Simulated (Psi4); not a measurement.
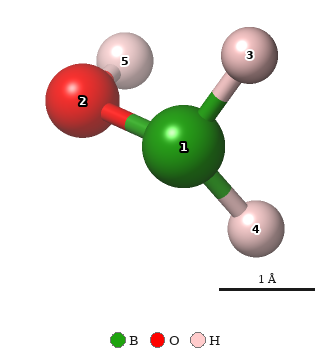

**Figure 1.** The input geometry (ball-and-stick view, seen at a tilt; atoms are numbered from 1 in the order of the input). Bond lengths as drawn: B–H 1.27 Å, B–O 1.53 Å and H–O 0.96 Å.

# Field calculation, with input and output: BH3O (charge −1)

System: BH3O, charge −1, multiplicity 2, SMILES [BH2-]O.
Method: MS2/6-311G*, UKS, dispersion D2, in an applied electric field (Psi4 1.11).

The geometry comes from this level: GFN2-xTB.

The input (job.py)
```python
import psi4

psi4.set_memory(1600000000)
psi4.set_num_threads(1)
psi4.core.set_output_file('output.dat', False)

geom = psi4.geometry("""
-1 2
B     -0.558550    -0.234200     0.180320
O      0.255120     1.054670     0.280220
H      0.033680    -1.207330     0.735040
H     -0.823360    -0.530130    -1.022660
H      1.093110     0.916990    -0.172930
symmetry c1
no_reorient
no_com
""")

psi4.set_options({
    'basis': '6-311G*',
    'reference': 'uks',
    'perturb_h': True,
    'perturb_with': 'dipole',
    'perturb_dipole': [0.01, 0.0, 0.0],
})

result, w = psi4.energy("ms2-d2", molecule=geom, return_wfn=True)
print('E =', round(result, 9))
```

Machine: 1 thread of Intel Xeon @ 2.50GHz (Skylake/Cascade Lake), 64 GiB of memory available, shared host.

Launched with:
```bash
python job.py
```

Standard output
```
Traceback (most recent call last):
  [frames left out]
```

Outcome

- outcome: refused by the program

Some settings of this run were drawn to be unusual or wrong (dispersion set to D2 (from none)). The program refused the input.

Cost: the Psi4 run behind this (5 atoms in its input) lasted 1.4 s of wall time on one thread of Intel Xeon Platinum 8259CL (Skylake/Cascade Lake). The machine was shared with other jobs.
